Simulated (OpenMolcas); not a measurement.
# A workflow on HS (SMILES [SH])

Aim: a single-point energy (UHF/pcseg-0), then a single-point energy (CASSCF(3,3)/pcseg-0), then a single-point energy (CASPT2(3,3)/pcseg-0), then a single-point energy (SC-NEVPT2(3,3)/pcseg-0), then a single-point energy (MRCI(3,3)/pcseg-0) of HS. 

Program for the calculation: OpenMolcas 26.06.

2 further runs of the same task are left out: 2 set aside as unsound or not needed.

**1. Starting point**

HS has 2 atoms, charge 0, and is taken as a doublet. As SMILES, `[SH]`. The S1–H2 distance was set to 2.355 Å, away from the relaxed value.

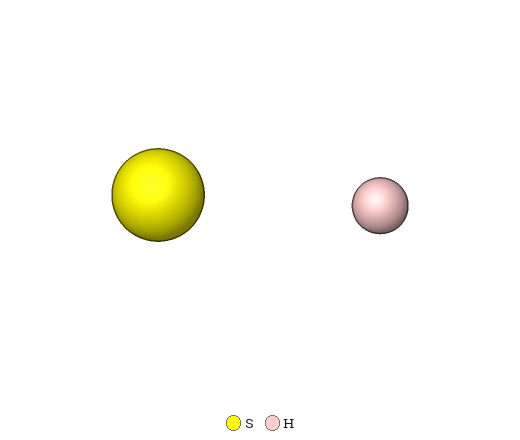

The structure, seen from a chosen angle (sulfur yellow, hydrogen pink).

**2. A single-point energy at UHF/pcseg-0 (run 1)**

step1.inp reads:

```
* HS Hartree-Fock

&GATEWAY
 BASLIB = $CurrDir
 COORD
 2
 angstrom
 S        1.436422      -0.469532       0.738661
 H       -0.574560       0.187810      -0.295460
 BASIS = pcseg-0
 GROUP = NoSym

&SEWARD

&SCF
 UHF
 SPIN = 2
 SCRAMBLE = 0.25
 PRORBITALS = 1 1
```

The basis set pcseg-0 is read from a file made from the Basis Set Exchange's data (not shown).

Launch:

```bash
$ export MOLCAS_MEM=1860
$ pymolcas step1.inp > step1.log
```

Standard output:

```text
--- Start Module: gateway ---
[...]
--- Stop Module: gateway /rc=_RC_ALL_IS_WELL_ ---
--- Start Module: seward ---
[...]
      Basis functions           15
--- Stop Module: seward /rc=_RC_ALL_IS_WELL_ ---
--- Start Module: scf ---
[...]
       Convergence after  31 Iterations
[...]
::    Total SCF energy                               -397.4867385926
[...]
      Total spin, S                                     0.8403793651
[...]
      Total electronic charge=   17.000000
      Total            charge=   -0.000000
[...]
      Dipole Moment (debye):
      Origin of the operator (angstrom)=    1.3750   -0.4494    0.7071
                   X= -9.4192E-02               Y=  3.0788E-02               Z= -4.8436E-02           Total=  1.1030E-01
      Quadrupole Moment (debye*angstrom):
[...]
--- Stop Module: scf /rc=_RC_ALL_IS_WELL_ ---
[...]
```

It took 1.7 s on 1 thread of Arm Neoverse V2, shared host; peak memory 0.37 GiB.

**3. A single-point energy at CASSCF(3,3)/pcseg-0 (run 2)**

step2.input reads:

```
&GATEWAY
  BasLib=$CurrDir
  Coord
  2
  angstrom
  S        1.436422      -0.469532       0.738661
  H       -0.574560       0.187810      -0.295460
  Basis=pcseg-0
  Group=NoSym

&SEWARD

&RASSCF
  FileOrb=$CurrDir/step1.UnaOrb
  Spin=2
  Nactel=3 0 0
  Inactive=7
  Ras2=3
  OrbListing=Nothing
  OrbAppear=Compact
```

The basis set pcseg-0 is read from a file made from the Basis Set Exchange's data (not shown).

Launch:

```bash
$ export MOLCAS_MEM=1860
$ pymolcas step2.input > step2.log
```

Standard output:

```text
--- Start Module: gateway ---
[...]
--- Stop Module: gateway /rc=_RC_ALL_IS_WELL_ ---
--- Start Module: seward ---
[...]
      Basis functions           15
--- Stop Module: seward /rc=_RC_ALL_IS_WELL_ ---
--- Start Module: rasscf ---
[...]
      Number of active orbitals                  3
[...]
      Spin quantum number                      0.5
[...]
      Active orbitals                            3
[...]
      Number of CSFs                             8
[...]
      Number of root(s) required                 1
[...]
      Convergence after  9 iterations
[...]
      printout of CI-coefficients larger than  0.05 for root  1
      energy=    -397.523723
      conf/sym  111     Coeff  Weight
             1  2u0  -0.88177 0.77752
             4  udu   0.21573 0.04654
             6  uud   0.12455 0.01551
             8  0u2  -0.40053 0.16042
      Natural orbitals and occupation numbers for root  1
      sym 1:   1.617097   1.000000   0.382903
      ************************************************************************************************************************
      *                                                    Final results                                                     *
[...]
::    RASSCF root number  1 Total energy:   -397.52372272
[...]
      Total electronic charge=   17.000000
      Total            charge=   -0.000000
[...]
      Dipole Moment (debye):
      Origin of the operator (angstrom)=    1.3750   -0.4494    0.7071
                   X= -1.4307E-01               Y=  4.6767E-02               Z= -7.3573E-02           Total=  1.6754E-01
      Quadrupole Moment (debye*angstrom):
[...]
--- Stop Module: rasscf /rc=_RC_ALL_IS_WELL_ ---
[...]
```

It took 1.4 s on 1 thread of Arm Neoverse V2, shared host; peak memory 0.37 GiB.

**4. The energy at CASPT2(3,3)/pcseg-0 (run 3)**

step3.inp reads:

```
* HS CASPT2

&GATEWAY
 BasLib = $CurrDir
 Coord
 2
 angstrom
 S        1.436422      -0.469532       0.738661
 H       -0.574560       0.187810      -0.295460
 Basis = pcseg-0
 Group = NoSym

&SEWARD

&RASSCF
 FileOrb = $CurrDir/step2.RasOrb
 Spin = 2
 Nactel = 3 0 0
 Inactive = 7
 Ras2 = 3
 OrbListing = Nothing
 OrbAppear = Compact

&CASPT2
 Imaginary = 0.1
 Frozen = 5
```

The basis set pcseg-0 is read from a file made from the Basis Set Exchange's data (not shown).

Launch:

```bash
$ export MOLCAS_MEM=1860
$ pymolcas step3.inp > step3.log
```

Standard output:

```text
--- Start Module: gateway ---
[...]
--- Stop Module: gateway /rc=_RC_ALL_IS_WELL_ ---
[...]
      Basis functions           15
[...]
--- Start Module: rasscf ---
[...]
      Number of active orbitals                  3
[...]
      Spin quantum number                      0.5
[...]
      Active orbitals                            3
[...]
      Number of CSFs                             8
[...]
      Number of root(s) required                 1
[...]
      Convergence after  4 iterations
[...]
      printout of CI-coefficients larger than  0.05 for root  1
      energy=    -397.523723
      conf/sym  111     Coeff  Weight
             1  2u0  -0.88177 0.77752
             4  udu   0.21573 0.04654
             6  uud   0.12455 0.01551
             8  0u2  -0.40053 0.16042
      Natural orbitals and occupation numbers for root  1
      sym 1:   1.617097   1.000000   0.382903
      ************************************************************************************************************************
      *                                                    Final results                                                     *
[...]
::    RASSCF root number  1 Total energy:   -397.52372272
[...]
      Total electronic charge=   17.000000
      Total            charge=   -0.000000
[...]
      Dipole Moment (debye):
      Origin of the operator (angstrom)=    1.3750   -0.4494    0.7071
                   X= -1.4308E-01               Y=  4.6769E-02               Z= -7.3576E-02           Total=  1.6755E-01
      Quadrupole Moment (debye*angstrom):
[...]
--- Stop Module: rasscf /rc=_RC_ALL_IS_WELL_ ---
--- Start Module: caspt2 ---
[...]
 ###    WARNING: User changed nr of frozen orbitals.                         ###
 ###############################################################################
[...]
      E2 (Variational):          -0.0233508253
      Total energy:            -397.5470735451
[...]
      Reference weight:           0.99110
[...]
::    CASPT2 Root  1     Total energy:   -397.54707355
[...]
--- Stop Module: caspt2 /rc=_RC_ALL_IS_WELL_ ---
[...]
```

Wall time 1.4 s (1 thread of Arm Neoverse V2, shared host); peak memory 0.37 GiB.

**5. A single-point energy at SC-NEVPT2(3,3)/pcseg-0 (run 4)**

step4.inp reads:

```
>>> EXPORT MOLCAS_PRINT=2
&gateway
baslib
$CurrDir
coord
2
angstrom
S        1.436422      -0.469532       0.738661
H       -0.574560       0.187810      -0.295460
basis
pcseg-0
group
NoSym
&seward
&rasscf
fileorb
$CurrDir/step2.RasOrb
spin
2
nactel
3 0 0
inactive
7
ras2
3
orblisting
Nothing
orbappear
Compact
&caspt2
sc-nevpt2
frozen
5
```

The basis set pcseg-0 is read from a file made from the Basis Set Exchange's data (not shown).

Launch:

```bash
$ export MOLCAS_MEM=1860
$ pymolcas step4.inp > step4.log
```

Standard output:

```text
--- Start Module: gateway ---
[...]
--- Stop Module: gateway /rc=_RC_ALL_IS_WELL_ ---
[...]
      Basis functions           15
[...]
--- Start Module: rasscf ---
[...]
      Number of active orbitals                  3
[...]
      Spin quantum number                      0.5
[...]
      Active orbitals                            3
[...]
      Number of CSFs                             8
[...]
      Number of root(s) required                 1
[...]
      Convergence after  4 iterations
[...]
      printout of CI-coefficients larger than  0.05 for root  1
      energy=    -397.523723
      conf/sym  111     Coeff  Weight
             1  2u0  -0.88177 0.77752
             4  udu   0.21573 0.04654
             6  uud   0.12455 0.01551
             8  0u2  -0.40053 0.16042
      Natural orbitals and occupation numbers for root  1
      sym 1:   1.617097   1.000000   0.382903
      ************************************************************************************************************************
      *                                                    Final results                                                     *
[...]
::    RASSCF root number  1 Total energy:   -397.52372272
[...]
      Total electronic charge=   17.000000
      Total            charge=   -0.000000
[...]
      Dipole Moment (debye):
      Origin of the operator (angstrom)=    1.3750   -0.4494    0.7071
                   X= -1.4308E-01               Y=  4.6769E-02               Z= -7.3576E-02           Total=  1.6755E-01
      Quadrupole Moment (debye*angstrom):
[...]
--- Stop Module: rasscf /rc=_RC_ALL_IS_WELL_ ---
--- Start Module: caspt2 ---
[...]
 ###    WARNING: User changed nr of frozen orbitals.                         ###
 ###############################################################################
[...]
      E2 (Variational):          -0.0225780901
[...]
      E2 (Variational):          -0.0225638236
      Total energy:            -397.5462865434
[...]
      Reference weight:           0.99180
[...]
::    SC-NEVPT2 Root  1     Total energy:   -397.54628654
[...]
--- Stop Module: caspt2 /rc=_RC_ALL_IS_WELL_ ---
[...]
```

It took 1.4 s on 1 thread of Arm Neoverse V2, shared host; peak memory 0.37 GiB.

**6. A single-point energy at MRCI(3,3)/pcseg-0 (run 5)**

step5.input reads:

```
>>> EXPORT MOLCAS_PRINT=2

&GATEWAY
 BASLIB = $CurrDir
 COORD
 2
 angstrom
 S        1.436422      -0.469532       0.738661
 H       -0.574560       0.187810      -0.295460
 BASIS = pcseg-0
 GROUP = NoSym

&SEWARD

&RASSCF
 FILEORB = $CurrDir/step2.RasOrb
 SPIN = 2
 NACTEL = 3 0 0
 INACTIVE = 7
 RAS2 = 3
 ORBLISTING = Nothing
 ORBAPPEAR = Compact

&MOTRA
 LUMORB
 FROZEN = 5

&GUGA
 ELECTRONS = 7
 SPIN = 2
 INACTIVE = 2
 ACTIVE = 3
 CIALL = 1

&MRCI
 SDCI
```

The basis set pcseg-0 is read from a file made from the Basis Set Exchange's data (not shown).

Launch:

```bash
$ export MOLCAS_MEM=1860
$ pymolcas step5.input > step5.log
```

Standard output:

```text
--- Start Module: gateway ---
[...]
--- Stop Module: gateway /rc=_RC_ALL_IS_WELL_ ---
[...]
      Basis functions           15
[...]
      Number of active orbitals                  3
[...]
      Spin quantum number                      0.5
[...]
      Active orbitals                            3
[...]
      Number of CSFs                             8
[...]
      Number of root(s) required                 1
[...]
      Convergence after  4 iterations
[...]
      printout of CI-coefficients larger than  0.05 for root  1
      energy=    -397.523723
      conf/sym  111     Coeff  Weight
             1  2u0  -0.88177 0.77752
             4  udu   0.21573 0.04654
             6  uud   0.12455 0.01551
             8  0u2  -0.40053 0.16042
      Natural orbitals and occupation numbers for root  1
      sym 1:   1.617097   1.000000   0.382903
      ************************************************************************************************************************
      *                                                    Final results                                                     *
[...]
::    RASSCF root number  1 Total energy:   -397.52372272
[...]
      Dipole Moment (debye):
      Origin of the operator (angstrom)=    1.3750   -0.4494    0.7071
                   X= -1.4308E-01               Y=  4.6769E-02               Z= -7.3576E-02           Total=  1.6755E-01
      Quadrupole Moment (debye*angstrom):
[...]
      *** WARNING: Default frozen orbitals is overwritten by user input.
      *** Default values:   5
[...]
--- Start Module: guga ---
[...]
--- Stop Module: guga /rc=_RC_ALL_IS_WELL_ ---
--- Start Module: mrci ---
[...]
       (But an ACPF correction will be computed)
       USE THE DEFAULT ACPF G-VALUE GFAC=  0.28571428571428570
[...]
                      CI ENERGY:  -397.55178744
[...]
                ACPF CORRECTION:    -0.00026358
[...]
      Total electronic charge=   17.000000
      Total            charge=    0.000000
[...]
     ACPF CORRECTION:     -0.00026358
[...]
  CI State   1     Total energy:   -397.55178744     QDav:     -0.00037040     QACPF:     -0.00026358
[...]
--- Stop Module: mrci /rc=_RC_ALL_IS_WELL_ ---
[...]
```

Run time: 1.5 s. Hardware: 1 thread of Arm Neoverse V2, shared host; peak memory 0.37 GiB.

**7. Outcome**

```
                                                     quantity          value
                             run 1, UHF/pcseg-0: total energy  -397.48674 Eh
                            run 1, UHF/pcseg-0: dipole moment         0.11 D
       run 1, UHF/pcseg-0: HOMO energy (highest over α and β)      -10.69 eV
        run 1, UHF/pcseg-0: LUMO energy (lowest over α and β)       -0.04 eV
                                     run 1, UHF/pcseg-0: ⟨S²⟩          1.547
                     run 2, CASSCF(3,3)/pcseg-0: total energy  -397.52372 Eh
   run 2, CASSCF(3,3)/pcseg-0: dipole moment (CASSCF density)         0.17 D
                     run 3, CASPT2(3,3)/pcseg-0: total energy  -397.54707 Eh
   run 3, CASPT2(3,3)/pcseg-0: dipole moment (CASSCF density)         0.17 D
                  run 4, SC-NEVPT2(3,3)/pcseg-0: total energy  -397.54629 Eh
run 4, SC-NEVPT2(3,3)/pcseg-0: dipole moment (CASSCF density)         0.17 D
                       run 5, MRCI(3,3)/pcseg-0: total energy  -397.55179 Eh
     run 5, MRCI(3,3)/pcseg-0: dipole moment (CASSCF density)         0.17 D
```

**Reading.** ⟨S²⟩ (run 1, UHF/pcseg-0) is 1.55 where a pure doublet has 0.75: the reference is spin-contaminated. The run (run 1, UHF/pcseg-0) may have ended on a state above the lowest.
